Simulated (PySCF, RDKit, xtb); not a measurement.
# CH4BO−: from the formula to a structure, part 4 of 4

Only the formula CH4BO− is given (charge -1). Aim: find the structure of lowest free energy at 1000 K, then its properties.

xtb, the unnamed code and PySCF; isolated molecules. The steps go on from the part before.

## Step 14: Frequencies after a tight-binding relaxation (GFN2-xTB)

Input file start.xyz:

```xyz
7
c756a
C      1.123135     0.285790     0.636437
B      1.414477     1.510514    -0.399578
O      1.524297     1.402549    -1.676996
H      1.934660     0.199563     1.384804
H      0.198362     0.469857     1.216916
H      1.022447    -0.684008     0.117842
H      1.525306     2.624905     0.218633
```

The run is started by

```
$ xtb start.xyz --gfn 2 --ohess tight --chrg -1
```

Output, shortened:

```text
[...]
         ::                     SUMMARY                     ::
         :::::::::::::::::::::::::::::::::::::::::::::::::::::
         :: total energy              -9.691724245956 Eh    ::
         :: gradient norm              0.000420446169 Eh/a0 ::
         :: HOMO-LUMO gap              5.899703009010 eV    ::
         ::.................................................::
         :: SCC energy                -9.781993493806 Eh    ::
         :: -> isotropic ES            0.207888356697 Eh    ::
         :: -> anisotropic ES          0.014124834095 Eh    ::
         :: -> anisotropic XC          0.001200411040 Eh    ::
         :: -> dispersion             -0.003383753967 Eh    ::
         :: repulsion energy           0.090269247850 Eh    ::
         :: add. restraining           0.000000000000 Eh    ::
         :: total charge              -1.000000000000 e     ::
         :::::::::::::::::::::::::::::::::::::::::::::::::::::
[...]
          | TOTAL ENERGY               -9.691724245957 Eh   |
          | TOTAL ENTHALPY             -9.638454110653 Eh   |
          | TOTAL FREE ENERGY          -9.669174802822 Eh   |
          | GRADIENT NORM               0.000420474128 Eh/α |
[...]
```

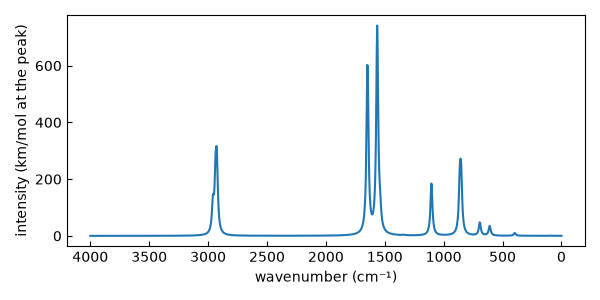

Harmonic infrared spectrum, unscaled, lines broadened by 10 cm⁻¹.

## Step 15: Electronic excitations (TD-B3LYP/def2-SVPD)

An in-house driver calls PySCF's response routines at TD-B3LYP/def2-SVPD; it has no typed input.

Output:

```text
coarse grid: 5744 points
cycle   1  E = -140.3052368233  dE =  9.590e-02  |g| = 9.823e-01  |ddm| = 2.955e+00
cycle   2  E = -137.1020440735  dE =  3.203e+00  |g| = 3.119e+00  |ddm| = 7.315e+01
cycle   3  E = -140.5086722494  dE = -3.407e+00  |g| = 3.133e-01  |ddm| = 7.310e+01
cycle   4  E = -140.5234623262  dE = -1.479e-02  |g| = 2.454e-01  |ddm| = 5.817e-01
cycle   5  E = -140.5385409033  dE = -1.508e-02  |g| = 2.785e-02  |ddm| = 2.654e-01
cycle   6  E = -140.5387719507  dE = -2.310e-04  |g| = 1.256e-02  |ddm| = 6.075e-02
cycle   7  E = -140.5388070577  dE = -3.511e-05  |g| = 2.391e-03  |ddm| = 1.562e-02
cycle   8  E = -140.5388084277  dE = -1.370e-06  |g| = 7.451e-04  |ddm| = 4.342e-03
final grid: 55112 points
cycle   9  E = -140.5706656702  dE = -2.255e-05  |g| = 4.774e-03  |ddm| = 5.214e-02
cycle  10  E = -140.5706514851  dE =  1.419e-05  |g| = 9.586e-03  |ddm| = 1.204e-02
cycle  11  E = -140.5706705002  dE = -1.902e-05  |g| = 1.277e-03  |ddm| = 8.252e-03
cycle  12  E = -140.5706708687  dE = -3.685e-07  |g| = 1.584e-04  |ddm| = 1.627e-03
cycle  13  E = -140.5706708746  dE = -5.913e-09  |g| = 4.343e-05  |ddm| = 1.992e-04
cycle  14  E = -140.5706708750  dE = -4.380e-10  |g| = 1.220e-05  |ddm| = 9.198e-05
converged SCF energy = -140.5706708750

Static polarisability (au): isotropic 49.598, principal 38.746 53.336 56.711

Singlet excitations
state   eV       nm        f      main configurations
  1   3.7661    329.2   0.03089   H->L 0.98
  2   4.5267    273.9   0.06097   H->L+1 0.98
  3   4.8081    257.9   0.00385   H->L+2 0.93
  4   5.4509    227.5   0.16245   H->L+3 0.99
  5   5.6516    219.4   0.01283   H-1->L 0.97
  6   5.7142    217.0   0.03854   H->L+4 0.91
  7   6.3057    196.6   0.00088   H->L+5 0.97
  8   6.5100    190.5   0.02244   H-1->L+1 0.99

Triplet excitations (Tamm-Dancoff, eV): 3.5639 4.4275 4.4305
```

Run time: 2.5 s. Hardware: 2 threads of Arm Neoverse V2, shared host; peak memory 0.33 GiB.

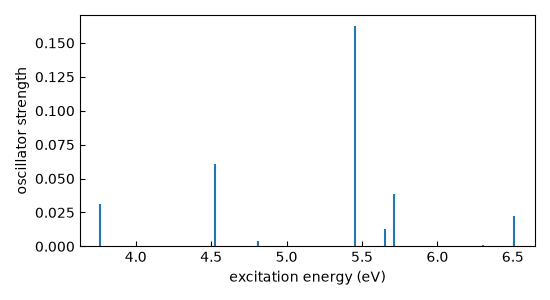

Vertical excitations as sticks.

The roots found:

| excited state | energy (eV) | strength |
| --- | --- | --- |
| 1 | 3.766 | 0.0309 |
| 2 | 4.527 | 0.0610 |
| 3 | 4.808 | 0.0039 |
| 4 | 5.451 | 0.1625 |
| 5 | 5.652 | 0.0128 |
| 6 | 5.714 | 0.0385 |
| 7 | 6.306 | 0.0009 |
| 8 | 6.510 | 0.0224 |

## Step 16: NMR shieldings (GIAO PBE0/pcSseg-1)

An in-house driver calls PySCF's response routines at GIAO PBE0/pcSseg-1; it has no typed input.

Output:

```text
coarse grid: 5744 points
cycle   1  E = -140.2278718887  dE =  1.013e-01  |g| = 9.640e-01  |ddm| = 2.097e+00
cycle   2  E = -138.7049168106  dE =  1.523e+00  |g| = 2.527e+00  |ddm| = 1.014e+01
cycle   3  E = -140.4164877383  dE = -1.712e+00  |g| = 2.797e-01  |ddm| = 9.643e+00
cycle   4  E = -140.4310011688  dE = -1.451e-02  |g| = 1.774e-01  |ddm| = 4.360e-01
cycle   5  E = -140.4385934404  dE = -7.592e-03  |g| = 1.828e-02  |ddm| = 1.575e-01
cycle   6  E = -140.4386801645  dE = -8.672e-05  |g| = 4.601e-03  |ddm| = 3.453e-02
cycle   7  E = -140.4386846139  dE = -4.449e-06  |g| = 9.466e-04  |ddm| = 6.799e-03
final grid: 55112 points
cycle   8  E = -140.4663499188  dE = -3.299e-06  |g| = 1.127e-02  |ddm| = 1.540e-02
cycle   9  E = -140.4662766756  dE =  7.324e-05  |g| = 2.263e-02  |ddm| = 2.951e-02
cycle  10  E = -140.4663742910  dE = -9.762e-05  |g| = 1.227e-03  |ddm| = 2.175e-02
cycle  11  E = -140.4663746522  dE = -3.612e-07  |g| = 1.055e-04  |ddm| = 1.536e-03
cycle  12  E = -140.4663746553  dE = -3.090e-09  |g| = 3.761e-05  |ddm| = 1.663e-04
cycle  13  E = -140.4663746556  dE = -3.053e-10  |g| = 9.049e-06  |ddm| = 6.780e-05
converged SCF energy = -140.4663746556

GIAO shielding tensors (ppm)
atom      isotropic    diamagn.    paramagn.     s11        s22        s33       span
  0 C      169.284     252.577     -83.293    154.588    158.451    194.814     40.226
  1 B       72.750     188.272    -115.523     19.172     90.039    109.038     89.867
  2 O     -102.037     398.869    -500.906   -320.792   -291.941    306.622    627.414
  3 H       31.928      31.388       0.540     29.730     30.348     35.705      5.975
  4 H       31.929      32.794      -0.865     29.728     30.349     35.710      5.982
  5 H       32.033      33.152      -1.119     29.575     30.026     36.498      6.923
  6 H       25.157      27.500      -2.344     22.819     24.130     28.521      5.702
```

It took 1.8 s on 2 threads of Arm Neoverse V2, shared host; peak memory 0.27 GiB.

Isotropic shieldings, averaged over atoms that the bond graph makes equivalent (absolute, not shifts):

| atoms | shielding (ppm) |
| --- | --- |
| C1 | 169.3 |
| B2 | 72.7 |
| O3 | -102.0 |
| H4, H5, H6 | 31.96 |
| H7 | 25.16 |

## Step 17: One electron fewer at the same geometry (PBE0/def2-TZVPD)

Input file input.py:

```python
from pyscf import gto, dft

system = gto.M(
    atom='''
C      1.123135     0.285790     0.636437
B      1.414477     1.510514    -0.399578
O      1.524297     1.402549    -1.676996
H      1.934660     0.199563     1.384804
H      0.198362     0.469857     1.216916
H      1.022447    -0.684008     0.117842
H      1.525306     2.624905     0.218633
''',
    charge=0,
    basis='def2-tzvpd',
    max_memory=3720,
    verbose=3,
    spin=1,
)

mf = dft.UKS(system, xc='pbe0')
mf = mf.density_fit(auxbasis='def2-universal-jkfit')
mf.grids.level = 3
mf.conv_tol = 1e-09
mf.max_cycle = 100
mf.kernel()
if not mf.converged:
    mf = mf.newton().run(mf.mo_coeff, mf.mo_occ)
for _ in range(3):
    mo, _, stable, _ = mf.stability(return_status=True)
    if stable:
        break
    mf.kernel(mf.make_rdm1(mo, mf.mo_occ))

e_tot = mf.e_tot
print(f'total energy: {e_tot:.8f} hartree')
```

The run is started by

```
$ OMP_NUM_THREADS=2 python input.py
```

Output:

```text
WARN: HOMO -0.31623824791378 >= LUMO -0.31623824791378

converged SCF energy = -140.456376793177  <S^2> = 0.7596766  2S+1 = 2.0096533
<class 'pyscf.df.df_jk.DFUKS'> wavefunction is stable in the internal stability analysis
total energy: -140.45637679 hartree
```

Run time: 85 s. Hardware: 2 threads of Arm Neoverse V2, shared host; peak memory 0.63 GiB.

## Step 18: The triplet at the same geometry (PBE0/def2-TZVPD)

Input file input.py:

```python
from pyscf import gto, dft

mol = gto.Mole()
mol.atom = '''
C        1.123135       0.285790       0.636437
B        1.414477       1.510514      -0.399578
O        1.524297       1.402549      -1.676996
H        1.934660       0.199563       1.384804
H        0.198362       0.469857       1.216916
H        1.022447      -0.684008       0.117842
H        1.525306       2.624905       0.218633
'''
mol.max_memory = 3720
mol.verbose = 3
mol.spin = 2
mol.basis = 'def2-tzvpd'
mol.charge = -1
mol.build()

ks = dft.UKS(mol, xc='pbe0')
ks = ks.density_fit(auxbasis='def2-universal-jkfit')
ks.grids.level = 3
ks.conv_tol = 1e-09
ks.max_cycle = 100
ks.kernel()
if not ks.converged:
    ks = ks.newton().run(ks.mo_coeff, ks.mo_occ)
for _ in range(3):
    mo, _, stable, _ = ks.stability(return_status=True)
    if stable:
        break
    ks.kernel(ks.make_rdm1(mo, ks.mo_occ))

e_final = ks.e_tot
print(f'total energy: {e_final:.8f} hartree')
```

The run is started by

```
$ OMP_NUM_THREADS=2 python input.py
```

Output:

```text
WARN: HOMO -0.0567710643835895 >= LUMO -0.31623824791378

WARN: HOMO 0.118984630235357 >= LUMO 0.0116375066554184

WARN: HOMO 0.133331572557447 >= LUMO 0.0573851153695983

WARN: HOMO 0.116049367488841 >= LUMO 0.0374500899113812

WARN: HOMO 0.0899164005730704 >= LUMO 0.00502155605031618

WARN: HOMO 0.0694034480401982 >= LUMO -0.0166619269897872

WARN: HOMO 0.0640599532726895 >= LUMO -0.0256092252887292

WARN: HOMO 0.0667518182632918 >= LUMO -0.0222649280371918

WARN: HOMO 0.0666947630129755 >= LUMO -0.0219157327044748

WARN: HOMO 0.0669821457598339 >= LUMO -0.0212813787022661

WARN: HOMO 0.0670633090115942 >= LUMO -0.0211416685449777

WARN: HOMO 0.0670566172320299 >= LUMO -0.0211678873054986

WARN: HOMO 0.0670550505511009 >= LUMO -0.0211690049612727

WARN: HOMO 0.0670554322148504 >= LUMO -0.0211670226018583

WARN: HOMO 0.0670553057342609 >= LUMO -0.0211687313115441

converged SCF energy = -140.421999288113  <S^2> = 2.009572  2S+1 = 3.0063746
<class 'pyscf.df.df_jk.DFUKS'> wavefunction is stable in the internal stability analysis
total energy: -140.42199929 hartree
```

Run time: 71 s. Hardware: 2 threads of Arm Neoverse V2, shared host; peak memory 0.63 GiB.

## Step 19: Stability of the closed-shell solution (PBE0/def2-SVP)

Input file job.py:

```python
from pyscf import gto, dft

mol = gto.Mole()
mol.atom = '''
C    1.123135   0.285790   0.636437
B    1.414477   1.510514  -0.399578
O    1.524297   1.402549  -1.676996
H    1.934660   0.199563   1.384804
H    0.198362   0.469857   1.216916
H    1.022447  -0.684008   0.117842
H    1.525306   2.624905   0.218633
'''
mol.basis = 'def2-svp'
mol.spin = 0
mol.verbose = 3
mol.max_memory = 3720
mol.charge = -1
mol.build()

myscf = dft.RKS(mol)
myscf.xc = 'pbe0'
myscf = myscf.density_fit(auxbasis='def2-universal-jkfit')
myscf.grids.level = 3
myscf.max_cycle = 100
myscf.kernel()
if not myscf.converged:
    myscf = myscf.newton().run(myscf.mo_coeff, myscf.mo_occ)

e_tot = myscf.e_tot
print('E = %.10f Eh' % e_tot)
mo_i, mo_e, stable_i, stable_e = myscf.stability(internal=True, external=True, return_status=True)
print('stable: internal', stable_i, 'external', stable_e)
```

The run is started by

```
$ OMP_NUM_THREADS=2 python job.py
```

Output:

```text
converged SCF energy = -140.367843342276
E = -140.3678433423 Eh
<class 'pyscf.df.df_jk.DFRKS'> wavefunction is stable in the internal stability analysis
<class 'pyscf.df.df_jk.DFRKS'> wavefunction is stable in the real -> complex stability analysis
<class 'pyscf.df.df_jk.DFRKS'> wavefunction is stable in the RHF/RKS -> UHF/UKS stability analysis
stable: internal True external True
```

Wall time 14 s (2 threads of Arm Neoverse V2, shared host); peak memory 0.39 GiB.

## Step 20: Outcome

What follows sums up all 4 parts.

| quantity | value |
| --- | --- |
| lowest structure found | CB[O-], singlet, Cs |
| next finalist | C=[BH-]O, singlet, 18.4 kcal/mol higher in G |
| share at equilibrium, among the finalists | 100.0 % |
| funnel | 23 starts, 15 minima at GFN2-xTB from these starts (18 with those found later), 8 screening runs, 3 relaxed, 3 ranked |
| harmonic wavenumbers, lowest and highest (PBE0-D3(BJ)/def2-SVPD) | 132 and 3085 cm⁻¹ |
| rotational constants, same geometry | 1.742, 0.2907, 0.2613 cm⁻¹ |
| lowest excitation (TD-B3LYP/def2-SVPD) | 3.77 eV (f = 0.031) |
| strongest of the states computed, same level | 5.45 eV (f = 0.162) |
| lowest triplet excitation, same level, Tamm-Dancoff | 3.56 eV |

In words: The search ends on `CB[O-]`. Among the finalists first place is clear (18.4 kcal/mol); structures outside the list aren't covered. GFN2-xTB, HF/STO-3G, r2SCAN-D4/def2-SVPD, PBE0-D3(BJ)/def2-SVPD, HF/def2-SVPD and MP2/def2-SVPD already put its bonding pattern lowest among the structures in one piece. In an anion, excitations above the detachment energy lie in the continuum and hang on the basis, so they needn't be bound states. Lowest found is not proven lowest: the search is finite, and each finalist counts with one conformer. Patterns outside the rules of the enumeration were met only by chance.
